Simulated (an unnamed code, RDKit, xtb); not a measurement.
# C4H7FO2: which of the isomers drawn lies lowest?, part 2 of 2

Which of a sample of isomers of C4H7FO2 is the most stable in the gas at 298.15 K, and what are its properties? The sample is small against all isomers, and the most stable one of this formula need not be in it.

xtb, the unnamed code and PySCF; isolated molecules. Earlier steps stand in the parts before.

## (9) Last filter: a higher level

Single points at CCSD(T)/def2-SVP + MP2/def2-TZVPP - MP2/def2-SVP on the refined geometries decide the order.

c677a, CCSD(T)/def2-SVP:

input.yaml

```yaml
crystal:
  periodic: [false, false, false]
  atoms:
    - {symbol: C, position_ang: [0.178484, -1.431812, -0.245818]}
    - {symbol: C, position_ang: [-0.421119, -0.103815, 0.173590]}
    - {symbol: C, position_ang: [-0.507367, 0.943713, -0.919219]}
    - {symbol: C, position_ang: [1.538331, 0.782160, 1.303820]}
    - {symbol: F, position_ang: [-1.688086, -0.334913, 0.648751]}
    - {symbol: O, position_ang: [0.251552, 0.421132, 1.340273]}
    - {symbol: O, position_ang: [2.279195, 0.728212, 0.359225]}
    - {symbol: H, position_ang: [0.183224, -2.115331, 0.615271]}
    - {symbol: H, position_ang: [1.202977, -1.293757, -0.612680]}
    - {symbol: H, position_ang: [-0.439770, -1.870037, -1.042201]}
    - {symbol: H, position_ang: [0.490500, 1.174257, -1.312091]}
    - {symbol: H, position_ang: [-1.142294, 0.563802, -1.732263]}
    - {symbol: H, position_ang: [-0.963782, 1.856700, -0.510769]}
    - {symbol: H, position_ang: [1.827264, 1.151039, 2.310929]}
basis:
  gaussian: {orbitals: def2-SVP}
correlation: {method: ccsd_t, frozen_orbitals: {C: 1, O: 1, H: 0, F: 1}}
```

The run is started by

```console
$ dft run input.yaml --threads 4 --pin off --max-ram 7830MiB --events-out events.jsonl --progress --plain --runs-dir runs
```

Output, shortened:

```text
Warning: RAYON_NUM_THREADS=4 ignored (pool sized by the plan → 4); use --threads N
Functional definition: HF
  name "HF"
[...]
1334 factors; integrals over basis functions are off by at most 1.4e-3 eV
[...]
mean field -11004.69339568 eV, -404.4150230422 hartree, gradient 1.4e-6 eV, S^2 0.000000; 0 other end points of the search recorded, 0 dependent functions left out
7 core orbitals not correlated: weight in the atoms' cores, before any rotation towards them, 1.000 or more for the frozen orbitals, at most 0.000 for the correlated occupied ones
reference -11004.69339568 eV, -404.4150230422 hartree; 21, 21 occupied and 105, 105 virtual orbitals, 1334 factors
second order -29.90128532 eV of doubles, -0.00000000 eV of singles
cycle   1  -30.26415469 eV  change   -3.6e-1 eV  update   1.3e-1
[...]
cycle   9  -31.23663237 eV  change   -2.0e-5 eV  update   3.2e-5
perturbative correction -0.91424232 eV, -0.0335977856 hartree
Total energy: -11036.84427037 eV, -405.5965458945 hartree
```

It took 27 s on 4 threads of Arm Neoverse V1, shared host; peak memory 1.1 GiB.

## (10) c677a at MP2/def2-TZVPP

input.yaml, as its differences from that of step 9:

```diff
@@ -18,3 +18,3 @@
 basis:
-  gaussian: {orbitals: def2-SVP}
-correlation: {method: ccsd_t, frozen_orbitals: {C: 1, O: 1, H: 0, F: 1}}
+  gaussian: {orbitals: def2-TZVPP}
+correlation: {method: mp2, frozen_orbitals: {C: 1, O: 1, H: 0, F: 1}}
```

The run is started by

```console
$ dft run input.yaml --threads 4 --pin off --max-ram 7830MiB --events-out events.jsonl --progress --plain --runs-dir runs
```

Output:

```text
Warning: RAYON_NUM_THREADS=4 ignored (pool sized by the plan → 4); use --threads N
[... 2 set-up lines as earlier in the session ...]
  exchange = exact_x
  correlation = 0
1928 factors; integrals over basis functions are off by at most 9.5e-4 eV
mean field evaluation 1: about -11011.6745 eV, gradient 5.1e1 eV
mean field evaluation 2: about -11012.0346 eV, gradient 5.2e1 eV
mean field evaluation 4: about -11017.6252 eV, gradient 6.4e0 eV
mean field evaluation 8: about -11017.7469 eV, gradient 5.7e-1 eV
mean field evaluation 16: about -11017.7487 eV, gradient 2.8e-6 eV
mean field -11017.74868001 eV, -404.8947958922 hartree, gradient 2.8e-6 eV, S^2 0.000000; 0 other end points of the search recorded, 0 dependent functions left out
7 core orbitals not correlated: weight in the atoms' cores, before any rotation towards them, 1.000 or more for the frozen orbitals, at most 0.000 for the correlated occupied ones
reference -11017.74868001 eV, -404.8947958922 hartree; 21, 21 occupied and 287, 287 virtual orbitals, 1928 factors
second order -37.66280143 eV of doubles, -0.00000000 eV of singles
Total energy: -11055.41148144 eV, -406.2788783158 hartree
```

It took 7.2 s on 4 threads of Arm Neoverse V1, shared host; peak memory 1.1 GiB.

## (11) c221c at CCSD(T)/def2-SVP

input.yaml

```yaml
crystal:
  periodic: [false, false, false]
  atoms:
    - {symbol: C, position_ang: [-0.142657, -2.711491, -0.781926]}
    - {symbol: C, position_ang: [-0.037250, -1.208822, -0.559455]}
    - {symbol: C, position_ang: [-1.250158, -0.624452, 0.120449]}
    - {symbol: C, position_ang: [-2.131755, 1.418770, 0.926945]}
    - {symbol: F, position_ang: [-1.811927, 1.458470, 2.251903]}
    - {symbol: O, position_ang: [-2.200408, -1.236046, 0.527085]}
    - {symbol: O, position_ang: [-1.133562, 0.736473, 0.219420]}
    - {symbol: H, position_ang: [0.766937, -3.096692, -1.265951]}
    - {symbol: H, position_ang: [-0.280348, -3.241571, 0.171936]}
    - {symbol: H, position_ang: [-1.004948, -2.957540, -1.419482]}
    - {symbol: H, position_ang: [0.834353, -0.946236, 0.065263]}
    - {symbol: H, position_ang: [0.110841, -0.656771, -1.503118]}
    - {symbol: H, position_ang: [-3.100837, 0.910646, 0.812844]}
    - {symbol: H, position_ang: [-2.144448, 2.444604, 0.529535]}
basis:
  gaussian: {orbitals: def2-SVP}
correlation: {method: ccsd_t, frozen_orbitals: {C: 1, O: 1, H: 0, F: 1}}
```

The run is started by

```console
$ dft run input.yaml --threads 4 --pin off --max-ram 7830MiB --events-out events.jsonl --progress --plain --runs-dir runs
```

Output, shortened:

```text
Warning: RAYON_NUM_THREADS=4 ignored (pool sized by the plan → 4); use --threads N
[... 2 set-up lines as earlier in the session ...]
[...]
1333 factors; integrals over basis functions are off by at most 1.5e-3 eV
[...]
mean field -11004.75211318 eV, -404.4171808706 hartree, gradient 1.2e-6 eV, S^2 0.000000; 0 other end points of the search recorded, 0 dependent functions left out
7 core orbitals not correlated: weight in the atoms' cores, before any rotation towards them, 1.000 or more for the frozen orbitals, at most 0.000 for the correlated occupied ones
reference -11004.75211318 eV, -404.4171808706 hartree; 21, 21 occupied and 105, 105 virtual orbitals, 1333 factors
second order -29.73530852 eV of doubles, -0.00000000 eV of singles
cycle   1  -30.15185875 eV  change   -4.2e-1 eV  update   1.3e-1
[...]
cycle   9  -31.10325488 eV  change   -1.8e-5 eV  update   2.4e-5
perturbative correction -0.88605522 eV, -0.0325619289 hartree
Total energy: -11036.74142329 eV, -405.5927663339 hartree
```

It took 26 s on 4 threads of Arm Neoverse V1, shared host; peak memory 1.1 GiB.

## (12) Free energies and the winner

Energies in kcal/mol from c677a; G adds the thermal terms to the CCSD(T)/def2-SVP + MP2/def2-TZVPP - MP2/def2-SVP energy. The columns left of the relaxed level are at the tight-binding geometries.

| label | SMILES | spin | GFN2-xTB | HF/STO-3G | r2SCAN-D4/def2-SVP | B3LYP-D3(BJ)/def2-SVP | HF/def2-SVP | MP2/def2-SVP | CCSD(T)/def2-SVP + MP2/def2-TZVPP - MP2/def2-SVP | G | share at equilibrium | T1 |
| --- | --- | --- | --- | --- | --- | --- | --- | --- | --- | --- | --- | --- |
| c677a | CC(C)(F)OC=O | singlet | 0.0 | 0.0 | 0.0 | 0.0 | 0.0 | 0.0 | 0.0 | 0.0 | 87.9 % | 0.014 |
| c221c | CCC(=O)OCF | singlet | 0.2 | -2.7 | 2.9 | 2.2 | -1.4 | 2.5 | 1.6 | 1.2 | 11.8 % | 0.013 |
| c656a | CC[C@H](F)OC=O | singlet | 3.7 | 0.6 | 4.7 | 3.6 | 1.4 | 3.4 | 3.2 | 3.3 | 0.3 % | 0.013 |
| c180a | COC(=O)CCF | singlet | 2.3 | 3.4 | 8.7 | 7.5 | 3.9 | 9.0 | 7.0 | 5.8 | < 0.1 % | 0.013 |

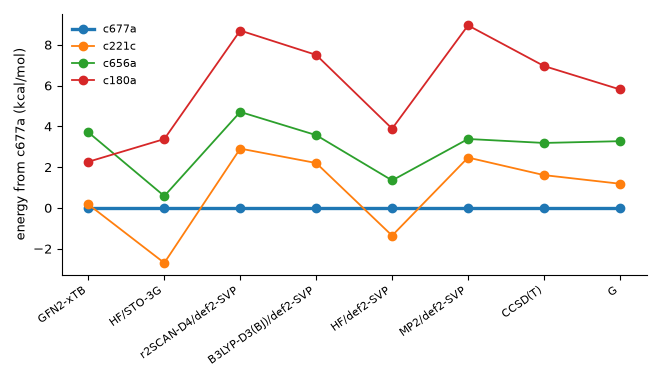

The finalists at each level, measured from c677a.

Lowest found: c677a, `CC(C)(F)OC=O`, a singlet. Bond lengths: C1–C2 1.516 Å, C2–C3 1.516 Å, C2–F5 1.373 Å, C2–O6 1.445 Å, C4–O6 1.337 Å, C4–O7 1.202 Å, C1–H8 1.099 Å, C1–H9 1.097 Å, C1–H10 1.099 Å, C3–H11 1.097 Å, C3–H12 1.099 Å, C3–H13 1.099 Å, C4–H14 1.111 Å. Some angles: C1–C2–C3 115.4°, C1–C2–F5 108.3°, C1–C2–O6 110.9°, C3–C2–F5 108.3°, C3–C2–O6 110.9°, F5–C2–O6 102.2°, C2–O6–C4 121.6°, O6–C4–O7 127.1°, C2–C1–H8 109.2°, C2–C1–H9 110.6°.

```xyz
14

C     0.1785   -1.4318   -0.2458
C    -0.4211   -0.1038    0.1736
C    -0.5074    0.9437   -0.9192
C     1.5383    0.7822    1.3038
F    -1.6881   -0.3349    0.6488
O     0.2516    0.4211    1.3403
O     2.2792    0.7282    0.3592
H     0.1832   -2.1153    0.6153
H     1.2030   -1.2938   -0.6127
H    -0.4398   -1.8700   -1.0422
H     0.4905    1.1743   -1.3121
H    -1.1423    0.5638   -1.7323
H    -0.9638    1.8567   -0.5108
H     1.8273    1.1510    2.3109
```

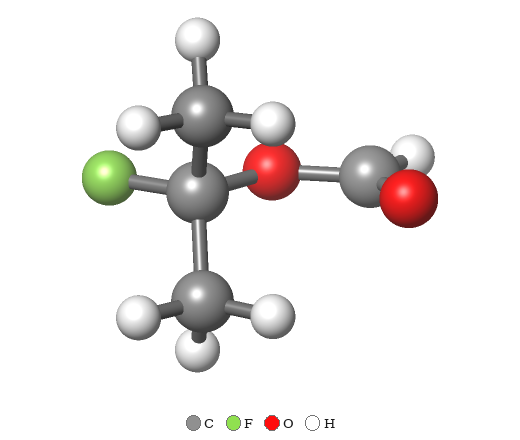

The lowest structure found, seen from a chosen angle (carbon grey, fluorine green, oxygen red, hydrogen white).

## (13) Outcome

This closing draws on all 2 parts.

| quantity | value |
| --- | --- |
| lowest structure found | CC(C)(F)OC=O, singlet |
| next finalist | CCC(=O)OCF, singlet, 1.2 kcal/mol higher in G |
| share at equilibrium, among the finalists | 87.9 % |
| funnel | 43 starts, 41 minima at GFN2-xTB, 17 screening runs, 6 relaxed, 4 ranked |

The search ends on `CC(C)(F)OC=O`. Its margin of 1.2 kcal/mol is inside the likely error of CCSD(T)/def2-SVP + MP2/def2-TZVPP - MP2/def2-SVP with harmonic terms (about 1.5 kcal/mol), so the order of the first two is not settled. r2SCAN-D4/def2-SVP, B3LYP-D3(BJ)/def2-SVP and MP2/def2-SVP already put its bonding pattern lowest among the structures in one piece; GFN2-xTB favours the singlet FC1OCCCO1 (c639a, not a finalist); HF/STO-3G favours the singlet C[C@@H]1OCO[C@H]1F (c301a, not a finalist); HF/def2-SVP favours the singlet CCC(=O)OCF. 4 minima inside the window were never screened. The search is not exhaustive (a finite list of starts, one conformer a finalist), so a lower isomer can't be ruled out. Only 14 drawn patterns were tried, so whole families of isomers are missing, and the result ranks this sample alone. The lowest isomer need not be the one that is made and kept in a bottle, which depends on barriers.
